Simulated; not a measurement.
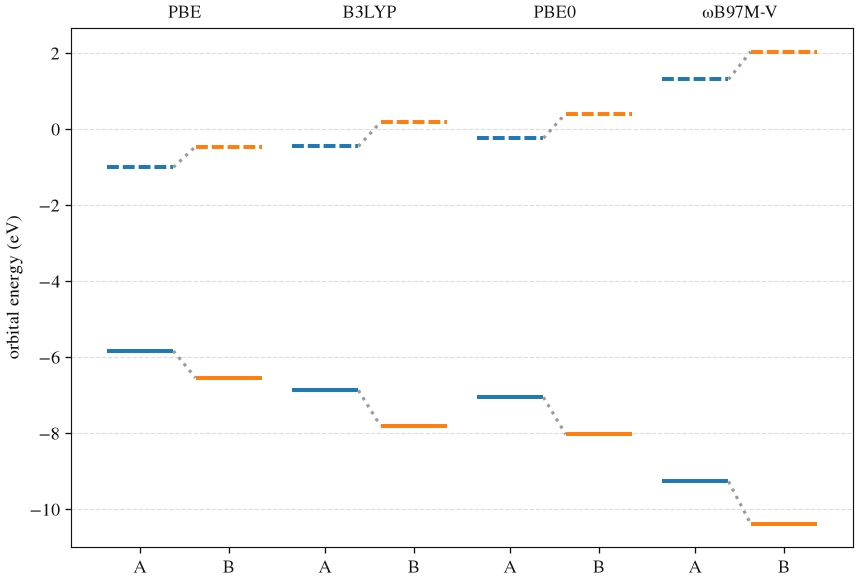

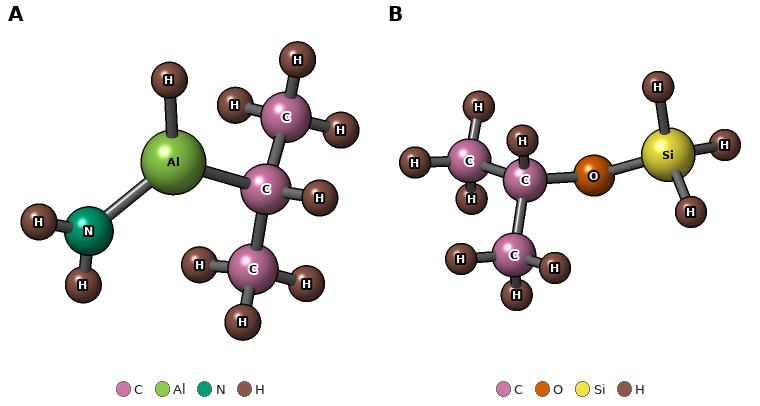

One change: A, C₃H₁₀AlN (SMILES C[CH](C)[AlH][NH2]), becomes B, C₃H₁₀OSi (SMILES CC(C)O[SiH3]). AlNH₃ (bound through Al) on C is replaced by SiH₃O (bound through O). HOMO (solid) and LUMO (dashed) computed in def2-TZVPP at PBE0-D4/def2-TZVP geometries, both minima by their frequencies, gas phase. Empty levels above zero depend strongly on the basis.

> What does the change do to HOMO and LUMO?

PBE: the HOMO falls by 0.71 eV, the LUMO rises by 0.55 eV, and the separation goes from 4.83 to 6.08 eV. B3LYP: the HOMO falls by 0.93 eV, the LUMO rises by 0.64 eV, and the separation goes from 6.42 to 7.99 eV. PBE0: the HOMO falls by 0.97 eV, the LUMO rises by 0.65 eV, and the separation goes from 6.82 to 8.43 eV. ωB97M-V: the HOMO falls by 1.12 eV, the LUMO rises by 0.73 eV, and the separation goes from 10.57 to 12.42 eV.

> Do the functionals agree on the effect?

They agree on the direction for both levels; the HOMO shift lies between −1.12 and −0.71 eV and the LUMO shift between 0.55 and 0.73 eV, while the separations themselves differ by up to 6.3 eV between functionals.

Known limits of this run: one conformer of each flexible molecule.
